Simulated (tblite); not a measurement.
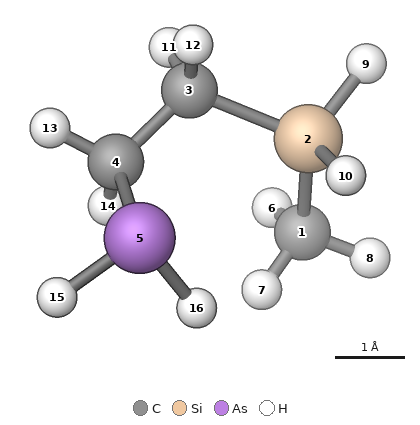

The starting structure (ball-and-stick view, seen at a tilt; atoms are numbered from 1 in the order of the input). Bond lengths as drawn: As–C 1.99 Å, As–H 1.50 to 1.51 Å, C–C 1.53 Å, C–H 1.09 to 1.10 Å, C–Si 1.90 to 1.91 Å and H–Si 1.47 Å.

**Molecular dynamics of C3H11AsSi**

System: C3H11AsSi, SMILES C[SiH2]CC[AsH2].
Method: GFN2-xTB, R-SCC (tblite 0.8.0).

The geometry comes from this level: GFN2-xTB.

### Input (calc.py)
```python
import json
import numpy as np
from ase.io import read
from tblite.ase import TBLite
from ase.units import kcal, mol as mol_
from ase.units import Debye
from ase import units
from ase.md.velocitydistribution import MaxwellBoltzmannDistribution, Stationary, ZeroRotation
from ase.md.verlet import VelocityVerlet

mol = read("input.xyz")
start = mol.get_positions()

mol.calc = TBLite(method="GFN2-xTB", charge=0, multiplicity=1, verbosity=0)
MaxwellBoltzmannDistribution(mol, temperature_K=600, rng=np.random.default_rng(396))
Stationary(mol)
ZeroRotation(mol)
dyn = VelocityVerlet(mol, timestep=2.0 * units.fs, trajectory="md.traj", logfile="-", loginterval=2)
dyn.run(30)
print(f"Energy: {mol.get_potential_energy() / (kcal / mol_):.6f} kcal/mol")
print(f"Dipole: {np.linalg.norm(mol.get_dipole_moment()) / Debye:.4f} D")
for a, q in zip(mol, mol.get_charges()):
    print(f"{a.symbol}{a.index + 1} {q:+.4f}")
print("Final positions (angstrom):")
for a in mol:
    print(f"{a.symbol:<2} {a.x:12.6f} {a.y:12.6f} {a.z:12.6f}")
json.dump(dict(energy=mol.get_potential_energy(), forces=mol.get_forces().tolist(), dipole=mol.get_dipole_moment().tolist(), charges=mol.get_charges().tolist(),
               symbols=mol.get_chemical_symbols(), start=start.tolist(), final=mol.positions.tolist()), open("results.json", "w"))
```

### File input.xyz
```
16

C     -0.516720    -1.896820     0.663000
Si     1.075880    -0.863960     0.584820
C      1.003020     0.332350    -0.897450
C     -0.287760     1.140510    -0.996850
As    -0.588070     2.319480     0.572960
H     -0.688380    -2.440170    -0.262580
H     -1.385700    -1.268630     0.843970
H     -0.467860    -2.625450     1.466260
H      2.235440    -1.746850     0.388280
H      1.242200    -0.096630     1.832940
H      1.145370    -0.226620    -1.827300
H      1.848540     1.023120    -0.825190
H     -0.243950     1.793090    -1.878190
H     -1.143470     0.474590    -1.132600
H     -1.926580     2.795780     0.069180
H     -1.301970     1.286210     1.398750
```

Machine: 1 thread of AMD EPYC (Zen 5), 16 GiB of memory available, shared host.

Command:
```bash
python calc.py
```

### Log
```
Time[ps]      Etot[eV]     Epot[eV]     Ekin[eV]    T[K]
0.0000        -437.0870    -438.1735       1.0864   525.3
0.0040        -437.0205    -437.5533       0.5328   257.6
0.0080        -437.0211    -437.5075       0.4863   235.1
0.0120        -437.0454    -437.6105       0.5651   273.2
0.0160        -437.0424    -437.4959       0.4535   219.3
0.0200        -437.0367    -437.7176       0.6809   329.2
0.0240        -437.0373    -437.7447       0.7074   342.0
0.0280        -437.0419    -437.5289       0.4871   235.5
0.0320        -437.0668    -437.6995       0.6327   305.9
0.0360        -437.0350    -437.4914       0.4563   220.6
0.0400        -437.0327    -437.3899       0.3573   172.7
0.0440        -437.0635    -437.7386       0.6751   326.4
0.0480        -437.0338    -437.5158       0.4820   233.1
0.0520        -437.0190    -437.4996       0.4807   232.4
0.0560        -437.0454    -437.6180       0.5726   276.9
0.0600        -437.0509    -437.5270       0.4761   230.2
Energy: -10089.612459 kcal/mol
Dipole: 1.4983 D
C1 -0.2003
Si2 +0.4642
C3 -0.1516
C4 -0.0911
As5 +0.0766
H6 +0.0247
H7 +0.0234
H8 +0.0224
H9 -0.1011
H10 -0.0812
H11 +0.0236
H12 +0.0114
H13 +0.0376
H14 +0.0330
H15 -0.0521
H16 -0.0395
Final positions (angstrom):
C     -0.455999    -1.878904     0.751905
Si     1.039620    -0.768590     0.571356
C      0.986996     0.277428    -0.995065
C     -0.247452     1.235915    -1.083484
As    -0.593694     2.254109     0.603303
H     -0.859342    -2.271568    -0.210377
H     -1.297453    -1.406000     1.288001
H     -0.153844    -2.674272     1.456164
H      2.102501    -1.779563     0.401315
H      1.102628    -0.135708     1.964234
H      1.000264    -0.421900    -1.849498
H      1.862607     0.937843    -1.096378
H      0.116607     1.939677    -1.853555
H     -1.099393     0.529130    -1.293433
H     -0.944326     3.631024    -0.081038
H     -2.101224     2.125483     0.604043
```

### Trajectory as extended XYZ (Å, eV, eV/Å), 13 of the 16 frames kept, from step=0 to step=30
```
16
Properties=species:S:1:pos:R:3:forces:R:3 step=0 time_fs=0.0 energy=-438.17347 temperature=525.3
C    -0.5167   -1.8968    0.6630   -0.0038  -0.0041  -0.0063
Si    1.0759   -0.8640    0.5848    0.0008  -0.0024  -0.0011
C     1.0030    0.3323   -0.8974    0.0008   0.0004   0.0002
C    -0.2878    1.1405   -0.9969    0.0019  -0.0002  -0.0009
As   -0.5881    2.3195    0.5730   -0.0015   0.0039  -0.0012
H    -0.6884   -2.4402   -0.2626    0.0012   0.0031   0.0042
H    -1.3857   -1.2686    0.8440    0.0008  -0.0007   0.0033
H    -0.4679   -2.6254    1.4663    0.0013  -0.0008   0.0002
H     2.2354   -1.7469    0.3883   -0.0006   0.0010   0.0000
H     1.2422   -0.0966    1.8329    0.0003   0.0003   0.0004
H     1.1454   -0.2266   -1.8273   -0.0002   0.0016   0.0015
H     1.8485    1.0231   -0.8252    0.0000  -0.0001  -0.0003
H    -0.2440    1.7931   -1.8782    0.0002  -0.0013   0.0001
H    -1.1435    0.4746   -1.1326   -0.0017  -0.0006  -0.0013
H    -1.9266    2.7958    0.0692    0.0023   0.0001   0.0010
H    -1.3020    1.2862    1.3987   -0.0019  -0.0002   0.0002
16
Properties=species:S:1:pos:R:3:forces:R:3 step=2 time_fs=4.0 energy=-437.55331 temperature=257.6
C    -0.5058   -1.8786    0.6644    0.3767  -0.5152   0.1398
Si    1.0810   -0.8576    0.5855   -0.5869  -0.3814  -0.8790
C     0.9883    0.3219   -0.8895   -0.1062  -0.4360  -1.5560
C    -0.2830    1.1677   -0.9694   -1.2449  -1.1841  -2.3980
As   -0.5871    2.3115    0.5727    0.0494   1.2032  -0.7715
H    -0.7259   -2.4947   -0.1839   -0.1786   0.1814  -0.7906
H    -1.3434   -1.2465    0.9054   -0.3158  -0.0832   0.0909
H    -0.3501   -2.6348    1.4214   -0.2312   0.1020   0.6225
H     2.1890   -1.7527    0.3560    0.4949  -0.2100   0.0240
H     1.0390   -0.2225    1.8606    0.3348   0.6369   0.8369
H     1.1318   -0.2548   -1.8907   -0.2912   0.7303   1.5041
H     1.8226    1.0021   -0.8524    0.5142   0.3049   0.0798
H    -0.3192    1.7408   -1.9205    1.0448   0.8532   0.4868
H    -1.1336    0.5191   -1.3736    0.3406  -0.0275   1.6901
H    -1.8987    2.9732   -0.0108    0.5627  -0.4812   0.3681
H    -1.3248    1.3380    1.3239   -0.7631  -0.6931   0.5521
16
Properties=species:S:1:pos:R:3:forces:R:3 step=4 time_fs=8.0 energy=-437.50746 temperature=235.1
C    -0.4913   -1.8677    0.6676   -0.5048  -1.6957  -0.0986
Si    1.0832   -0.8530    0.5826   -0.2943  -0.0621   0.5806
C     0.9733    0.3090   -0.8972    0.6035   2.5898   1.9394
C    -0.2920    1.1813   -0.9701    0.0734  -0.4617  -2.0710
As   -0.5861    2.3056    0.5711   -0.3478   0.3713   0.2425
H    -0.7828   -2.5137   -0.2037    0.2423   0.9691   0.5708
H    -1.3387   -1.2418    0.9761    0.2044  -0.4628  -0.1514
H    -0.2704   -2.6239    1.4548   -0.5457   0.5527  -0.2437
H     2.2062   -1.7818    0.3294    0.0216   0.2663   0.1906
H     0.8891   -0.2665    1.9827    0.6811   0.0707  -0.7260
H     1.0817   -0.2012   -1.7784    0.1929  -1.4180  -2.1536
H     1.8553    1.0138   -0.8672   -0.5591  -0.4868   0.1179
H    -0.2486    1.8073   -1.8937    0.7459   0.5214   0.5511
H    -1.0857    0.5550   -1.3810   -0.6639  -0.4970   1.0890
H    -1.7927    3.0812   -0.0386    0.2850  -0.5197   0.3083
H    -1.4457    1.3068    1.3160   -0.1346   0.2625  -0.1459
16
Properties=species:S:1:pos:R:3:forces:R:3 step=8 time_fs=16.0 energy=-437.49594 temperature=219.3
C    -0.4755   -1.8834    0.6803   -1.0172  -0.4661   0.3045
Si    1.0826   -0.8453    0.5855   -0.4674  -0.1331  -0.3450
C     0.9558    0.3303   -0.8942    0.1356  -0.7807  -0.7786
C    -0.2965    1.1967   -1.0284    0.3395  -0.3655   1.2119
As   -0.5852    2.2944    0.5717    0.2160  -0.3353   1.4440
H    -0.8464   -2.3704   -0.2374    0.4548  -0.0590   0.6304
H    -1.3218   -1.3051    1.0707    0.1492   0.1920  -0.2876
H    -0.2886   -2.5760    1.5127   -0.1772  -0.3773  -0.6974
H     2.2338   -1.7091    0.3640    0.2585  -0.0202   0.0550
H     0.9129   -0.2997    1.9158    0.5394   0.6073   0.4210
H     1.0172   -0.3046   -1.8298    0.1474   0.5760   0.7536
H     1.8465    0.9622   -0.8783   -0.0292   0.0835  -0.1427
H     0.0183    2.0001   -1.6927   -1.0330  -0.4584  -1.0904
H    -1.2032    0.5422   -1.1115    0.7940   0.9373  -0.9534
H    -1.5940    3.1606   -0.0385   -0.5850   0.2453  -0.3202
H    -1.6839    1.4105    1.2043    0.2746   0.3540  -0.2052
16
Properties=species:S:1:pos:R:3:forces:R:3 step=10 time_fs=20.0 energy=-437.71758 temperature=329.2
C    -0.4807   -1.8958    0.6950   -0.6411  -0.2564   0.3346
Si    1.0790   -0.8426    0.5871   -0.4069  -0.0475  -0.3315
C     0.9477    0.3325   -0.9035    0.6638   0.9728   1.5570
C    -0.2868    1.2017   -1.0460    1.3221   1.1612   1.3632
As   -0.5842    2.2877    0.5761    0.1267   1.1649   0.3197
H    -0.8236   -2.3498   -0.2388    0.2309  -0.0325   0.2894
H    -1.3115   -1.2862    1.0737    0.1506  -0.0364  -0.1905
H    -0.3358   -2.6630    1.4668   -0.0632   0.0176  -0.4800
H     2.2731   -1.6446    0.4062    0.2958  -0.1953  -0.0779
H     1.0680   -0.2158    1.8802    0.2414   0.5574   0.5894
H     1.0123   -0.2746   -1.7368    0.2654  -1.2451  -1.9758
H     1.8670    0.9721   -0.9079   -0.6481  -0.2856   0.0312
H    -0.0376    1.9871   -1.7515   -0.5827  -0.2570  -0.8300
H    -1.1904    0.6749   -1.1329   -0.8768  -0.7296  -1.0191
H    -1.6185    3.2351   -0.0961    0.3878  -0.2676   0.1338
H    -1.7430    1.5612    1.0883   -0.4657  -0.5208   0.2864
16
Properties=species:S:1:pos:R:3:forces:R:3 step=12 time_fs=24.0 energy=-437.74473 temperature=342.0
C    -0.4930   -1.9105    0.7143    0.5507   0.3385   0.0372
Si    1.0735   -0.8400    0.5872    0.4648   0.3317   0.9926
C     0.9466    0.3402   -0.9012   -0.4377  -2.0246  -1.6882
C    -0.2655    1.2186   -1.0485   -1.4687   0.6182  -0.9276
As   -0.5831    2.2831    0.5814   -0.5654   1.0809  -0.2103
H    -0.7712   -2.3398   -0.2176   -0.2475  -0.0821  -0.9229
H    -1.2864   -1.2678    1.0518   -0.4261   0.0255   0.2042
H    -0.3912   -2.7583    1.3612    0.1206  -0.1260   0.6389
H     2.3489   -1.6045    0.4382   -0.4075   0.1005  -0.0706
H     1.2566   -0.0567    1.9196   -0.2118  -0.4109  -0.8427
H     1.0390   -0.3591   -1.8410   -0.1517   1.1119   1.2533
H     1.8140    0.9533   -0.9354    0.7784   0.5420   0.0514
H    -0.1773    1.9288   -1.9219    0.3978  -0.4182   0.7182
H    -1.2493    0.7331   -1.2947    0.9450  -0.3274   0.3161
H    -1.5908    3.2740   -0.1368    0.6841  -0.2869   0.2701
H    -1.8588    1.6437    1.0084   -0.0252  -0.4731   0.1802
16
Properties=species:S:1:pos:R:3:forces:R:3 step=16 time_fs=32.0 energy=-437.69953 temperature=305.9
C    -0.5057   -1.9402    0.7387    0.5858   1.0890  -0.3212
Si    1.0703   -0.8284    0.6028   -0.2529   0.2082  -0.1903
C     0.9443    0.3177   -0.9353    0.2557   0.9246   0.4123
C    -0.2729    1.2604   -1.0876    0.4614  -1.1433   0.0203
As   -0.5850    2.2785    0.5908   -0.3793  -0.6304   0.0595
H    -0.7162   -2.2370   -0.2691   -0.2542  -0.2774  -0.5722
H    -1.3322   -1.3184    1.0613   -0.1452  -0.0024   0.1903
H    -0.4642   -2.8305    1.3265    0.2664  -0.2324   0.4889
H     2.3365   -1.5223    0.4530    0.1874  -0.6037  -0.2876
H     1.4917    0.0723    1.6675   -0.4013   0.2204   0.5778
H     1.0438   -0.2752   -1.8182   -0.0158  -0.4713  -0.7228
H     1.8330    0.9765   -0.9342   -0.1027  -0.3149   0.1706
H    -0.1674    1.8275   -2.0082    0.4394   0.7684   0.1716
H    -1.0986    0.6295   -1.3604   -0.8969  -0.4345   0.3887
H    -1.3072    3.3067   -0.1377   -0.3979   0.7672  -0.2885
H    -1.9902    1.6570    0.8989    0.6501   0.1324  -0.0974
16
Properties=species:S:1:pos:R:3:forces:R:3 step=18 time_fs=36.0 energy=-437.49136 temperature=220.6
C    -0.5047   -1.9458    0.7398    0.2058   0.8754  -0.0699
Si    1.0692   -0.8203    0.6120   -0.2994  -0.4395  -1.0796
C     0.9477    0.3186   -0.9490   -0.5003  -1.0680  -1.3148
C    -0.2826    1.2623   -1.1154    0.7662  -1.5466   0.3516
As   -0.5877    2.2753    0.5953    0.4208   0.3087  -0.6615
H    -0.7185   -2.1766   -0.3035   -0.0848  -0.5360   0.2021
H    -1.3701   -1.3859    1.0950    0.0886   0.2131   0.0404
H    -0.4575   -2.8233    1.3807    0.3400   0.0293  -0.3699
H     2.3196   -1.5733    0.4071   -0.1615  -0.3288  -0.1057
H     1.5122    0.1325    1.5763   -0.1477   0.5330   1.0949
H     1.0394   -0.3094   -1.9364   -0.0775   0.9559   1.6083
H     1.8251    0.9272   -0.8923    0.7106   0.3679  -0.1420
H    -0.0173    1.9336   -1.9762   -0.9241  -0.6347   0.6442
H    -1.0972    0.4925   -1.2437    0.2234   1.4354  -0.4935
H    -1.1975    3.4378   -0.1679   -0.1316  -0.1237   0.2559
H    -1.9134    1.6748    0.8287   -0.4283  -0.0414   0.0393
16
Properties=species:S:1:pos:R:3:forces:R:3 step=20 time_fs=40.0 energy=-437.38990 temperature=172.7
C    -0.5009   -1.9396    0.7402   -0.2561   0.5305  -0.1923
Si    1.0667   -0.8140    0.6160    0.3748   0.4638  -0.3887
C     0.9473    0.3096   -0.9757    0.5946   1.2361   2.1248
C    -0.2819    1.2457   -1.1369    1.6415  -0.6054   2.3977
As   -0.5895    2.2727    0.5985    0.8873   0.7683  -0.8357
H    -0.7358   -2.1959   -0.3181    0.0820  -0.2933   0.8938
H    -1.3932   -1.4235    1.1338    0.4355   0.0890  -0.2066
H    -0.4006   -2.8178    1.3888    0.2334   0.1684  -0.5677
H     2.2793   -1.6728    0.3460   -0.5180   0.2079   0.1906
H     1.5026    0.2542    1.6327   -0.4801  -0.8324  -0.2042
H     1.0267   -0.2295   -1.8584    0.2917  -1.1650  -1.5631
H     1.8915    0.9138   -0.8717   -0.7355  -0.2409  -0.3226
H     0.0082    1.9664   -1.8687   -0.7431   0.1067  -0.8996
H    -1.0859    0.5419   -1.1991   -0.7803   0.3577  -0.9887
H    -1.1116    3.5554   -0.1641   -0.0564  -0.7195   0.4647
H    -1.9002    1.6862    0.7640   -0.9713  -0.0719   0.0978
16
Properties=species:S:1:pos:R:3:forces:R:3 step=22 time_fs=44.0 energy=-437.73862 temperature=326.4
C    -0.4988   -1.9257    0.7390    0.7394   0.7146   0.5005
Si    1.0658   -0.8054    0.6175   -0.2327   0.5798  -0.5748
C     0.9528    0.3111   -0.9827   -0.1045  -0.9377  -0.2936
C    -0.2613    1.2215   -1.1306    0.3239   0.5878   1.2873
As   -0.5898    2.2715    0.6002   -0.2408  -0.2635  -0.3811
H    -0.7476   -2.2645   -0.2314   -0.2594  -0.2698  -1.0081
H    -1.3639   -1.4414    1.1497   -0.2869   0.3572   0.2014
H    -0.3061   -2.7988    1.3261    0.1618  -0.3993   0.4392
H     2.1685   -1.7464    0.3114   -0.0039   0.1591   0.2139
H     1.4247    0.2617    1.6699   -0.3036  -0.9229  -0.3369
H     1.0492   -0.2736   -1.9332   -0.0170   0.1850   0.7350
H     1.8720    0.8791   -0.8975    0.1034   0.4667  -0.2252
H    -0.0792    2.0005   -1.8732   -0.1972  -0.3430  -0.3234
H    -1.1776    0.6555   -1.2962    0.1905   0.0584  -0.3831
H    -1.0359    3.5706   -0.0940   -0.1830  -0.4655   0.1337
H    -2.0134    1.6942    0.7126    0.3100   0.4929   0.0152
16
Properties=species:S:1:pos:R:3:forces:R:3 step=24 time_fs=48.0 energy=-437.51580 temperature=233.1
C    -0.4894   -1.9054    0.7419    0.1008  -1.0030  -0.3652
Si    1.0635   -0.7940    0.6156   -1.0378  -0.2769  -1.6945
C     0.9576    0.3038   -0.9889    0.1959  -1.1957  -1.0147
C    -0.2372    1.2052   -1.1083   -2.0793   1.4992  -0.9053
As   -0.5904    2.2697    0.6010   -0.4203  -1.5046   0.1695
H    -0.7856   -2.3561   -0.2390    0.1753   0.7784   0.6117
H    -1.3596   -1.4177    1.1860    0.2367  -0.2475  -0.0589
H    -0.1954   -2.8139    1.3100   -0.4366   0.7269   0.1085
H     2.0593   -1.7991    0.3074    0.6267  -0.1135   0.0739
H     1.3036    0.1408    1.6677    0.1876   0.2817   0.7985
H     1.0733   -0.3206   -1.9499   -0.2438   0.6407   1.2848
H     1.8610    0.9076   -0.9574    0.1007   0.2714  -0.0569
H    -0.1882    1.9897   -1.9284    0.8108  -0.5874   0.6451
H    -1.2462    0.7663   -1.4439    1.4145  -0.3516   0.8773
H    -0.9896    3.5242   -0.0077   -0.3875   0.6099  -0.5397
H    -2.0892    1.7712    0.6650    0.7564   0.4722   0.0660
16
Properties=species:S:1:pos:R:3:forces:R:3 step=28 time_fs=56.0 energy=-437.61803 temperature=276.9
C    -0.4658   -1.8871    0.7426   -0.0844   0.0129   0.6912
Si    1.0470   -0.7759    0.5872    0.3802  -0.0956   0.3674
C     0.9790    0.2842   -0.9975   -0.6863  -0.8511  -0.5527
C    -0.2407    1.2222   -1.0828   -0.3174  -0.1731  -1.2043
As   -0.5932    2.2590    0.6031    0.5740   0.6432  -0.4162
H    -0.8334   -2.2953   -0.1771   -0.0137  -0.2294  -0.3612
H    -1.2995   -1.4331    1.2551   -0.2554   0.3035   0.0227
H    -0.1308   -2.6854    1.3978   -0.2266  -0.3200  -0.1283
H     2.0614   -1.8657    0.3488    0.0627   0.6506   0.1503
H     1.1419   -0.0162    1.9373    0.1519  -0.4119  -0.9816
H     1.0520   -0.4373   -1.9056   -0.2786   1.2228   1.2240
H     1.8034    0.9569   -1.0663    0.9996   0.1191   0.0586
H    -0.0019    1.9407   -1.9106   -0.4497  -0.3378   0.5314
H    -1.1467    0.6452   -1.4099    0.5816   0.4849   0.4168
H    -1.0034    3.6303   -0.0411    0.4680  -0.5425   0.0675
H    -2.0247    2.0537    0.6074   -0.9061  -0.4757   0.1143
16
Properties=species:S:1:pos:R:3:forces:R:3 step=30 time_fs=60.0 energy=-437.52700 temperature=230.2
C    -0.4560   -1.8789    0.7519   -1.2173  -0.4643   0.3232
Si    1.0396   -0.7686    0.5714    0.4601  -0.1698   1.0016
C     0.9870    0.2774   -0.9951   -0.1106   0.7298   0.1969
C    -0.2475    1.2359   -1.0835    0.6692  -1.1873  -0.1265
As   -0.5937    2.2541    0.6033   -0.3885   0.7299  -0.3563
H    -0.8593   -2.2716   -0.2104    0.4237   0.0182   0.9297
H    -1.2974   -1.4060    1.2880    0.2616   0.0750  -0.4640
H    -0.1538   -2.6743    1.4562   -0.2457  -0.0096  -0.7813
H     2.1025   -1.7796    0.4013    0.2526   0.2540  -0.0072
H     1.1026   -0.1357    1.9642    0.2080  -0.0275  -0.8615
H     1.0003   -0.4219   -1.8495   -0.0700   0.4382   0.1455
H     1.8626    0.9378   -1.0964    0.0472  -0.4988   0.1738
H     0.1166    1.9397   -1.8536   -1.3078  -0.2498  -0.0926
H    -1.0994    0.5291   -1.2934    0.4585   1.3051  -0.3137
H    -0.9443    3.6310   -0.0810    0.4578  -0.5833   0.1960
H    -2.1012    2.1255    0.6040    0.1012  -0.3598   0.0364
```

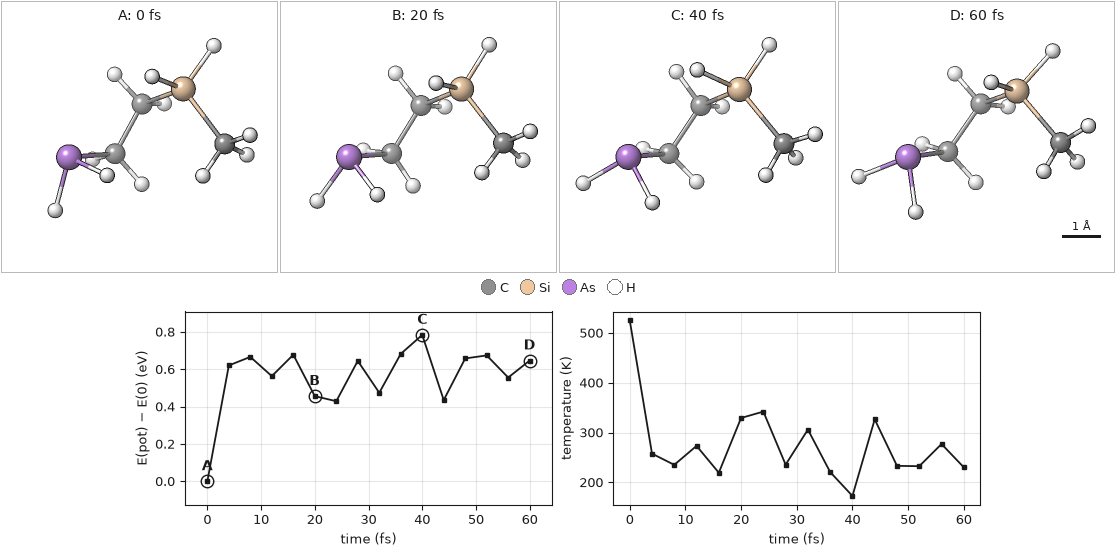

Frames of the molecular dynamics (ball-and-stick, seen at a tilt) above the curves, on which the letters mark them. The trajectory kept here has 16 frames over 60 fs. The temperature starts at 525 K, ranges from 173 to 525 K and averages 250 K over the second half. The potential energy ends 0.646 eV above its first value. After an unweighted best fit of the last frame on the first, the root-mean-square displacement is 0.48 Å, and H16 has moved furthest (1.27 Å).

### Key numbers

```tsv
quantity	value
outcome	finished
mean temperature over the second half	250 K
trajectory	16 frames kept, 60 fs
potential energy (last step)	−16.078821 hartree
largest force (last step)	1.418 eV/Å
dipole moment (last step)	1.50 D
wall time	0.56 s
peak memory	0.11 GiB
```

Settings noted for this run: time_step. These settings are looser than, or depart from, a standard set-up, so the numbers are not reference values for this system. So short a trajectory is not equilibrated.
